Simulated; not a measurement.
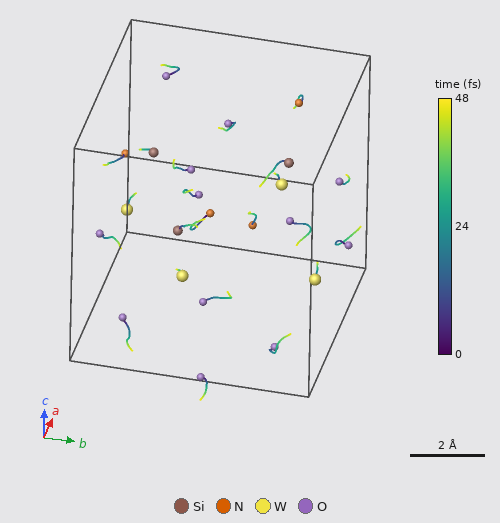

First-principles dynamics of an amorphous cell of composition Si3W4N4O12 (23 atoms in the cell), 48 fs long. Lines trace each atom's path, coloured by time; spheres stand at the starting positions. Seen from a free direction in the simulation cell.

The calculation used DFT PBE, scalar-relativistic, plane waves, PAW. Set-up: plane-wave cutoff 320 eV; k-point mesh 1 × 1 × 1; Fermi-Dirac smearing 0.328 eV; volume 0.96 times that of the reference cell; set temperature 3800 K; time step 2 fs.

The input:
```yaml
crystal:
  lattice:
    - [6.66777, 0.196322, 0.268763]
    - [0.196322, 6.652151, -0.198532]
    - [0.268763, -0.198532, 6.602412]
  atoms:
    - { symbol: Si, position: [0.8806464751, 0.6968765802, 0.5177866111] }
    - { symbol: Si, position: [0.6468321642, 0.1847755506, 0.6209113164] }
    - { symbol: Si, position: [0.7897354452, 0.2600980238, 0.1790722799] }
    - { symbol: "N", position: [0.3893371265, 0.1253330207, 0.7618496303] }
    - { symbol: "N", position: [0.7468268651, 0.7637615694, 0.8925911535] }
    - { symbol: "N", position: [0.1813444734, 0.5320847144, 0.6762425334] }
    - { symbol: "N", position: [0.7477242276, 0.5815591304, 0.2848402748] }
    - { symbol: W, position: [0.3896720762, 0.7807095728, 0.7282733799] }
    - { symbol: W, position: [0.2312853615, 0.4099533725, 0.3300775581] }
    - { symbol: W, position: [0.5767244864, 0.8857304983, 0.1848940813] }
    - { symbol: W, position: [0.0624499762, 0.2111814976, 0.7102075128] }
    - { symbol: O, position: [0.3088030004, 0.0437071353, 0.4192273765] }
    - { symbol: O, position: [0.2560451573, 0.7957659815, 0.0468133791] }
    - { symbol: O, position: [0.7272531436, 0.211986852, 0.9365244101] }
    - { symbol: O, position: [0.0101960901, 0.5457550655, 0.0105872087] }
    - { symbol: O, position: [0.7515516939, 0.9386119257, 0.5489822778] }
    - { symbol: O, position: [0.0615327234, 0.8923573598, 0.7742357503] }
    - { symbol: O, position: [0.2208226361, 0.1667328485, 0.0991611519] }
    - { symbol: O, position: [0.8266854218, 0.4524397079, 0.6930904153] }
    - { symbol: O, position: [0.5124777112, 0.407445538, 0.5410828639] }
    - { symbol: O, position: [0.9439946482, 0.2752734537, 0.3750145064] }
    - { symbol: O, position: [0.9174449443, 0.9448747627, 0.1496019043] }
    - { symbol: O, position: [0.4527343406, 0.4481632281, 0.0797047177] }
  symmetry: { detect: false }
basis:
  ecutwfc: 320
  xc_grid: 1
kpoints:
  mp_grid: { grid: [1, 1, 1], shift: [0.0, 0.0, 0.0] }
hamiltonian:
  xc: pbe
scf:
  occupations: { method: fermi_dirac, width: 0.3275 }
  lower_state_search: "off"
  convergence: { dr2_threshold: 1.0e-05 }
output:
  forces: true
  stress: true
md:
  timestep: 2.0
  n_steps: 24
  ensemble: nvt_langevin
  friction: 0.03
  temperature: 3800.0
  initial_velocities: maxwell_boltzmann
  seed: 89751
```

Run as
```bash
dft run input.yaml --threads 2 --pin off --max-ram 5120MiB --backend cpu --events-out ev --progress --plain --runs-dir out
```

Q: Describe the motion.

A: In the second half of the run the atoms are, in the root-mean-square, this far from where they began (common drift taken out): Si 0.75 Å, O 0.75 Å, N 0.68 Å, W 0.36 Å. The run lasts only 48 fs, too short to tell vibration from diffusion. Bond changes: 2 O–Si bonds form between 30 fs and 46 fs. The mean temperature in the second half is 5977 K (standard deviation 450 K). That is above the set 3800 K, because the structure releases potential energy faster than the thermostat removes it. The potential energy in the second half lies on average 495 meV per atom below the first frame. The mean pressure there is 8.6 GPa.

Limits of the set-up: the cutoff lies below the recommended one; the periodic images lie only 6.6 Å apart, so the values are limited by the cell's size.

Cost: 24 s on 2 threads of Arm Neoverse V1, with other jobs on the host, peak memory 0.37 GiB.
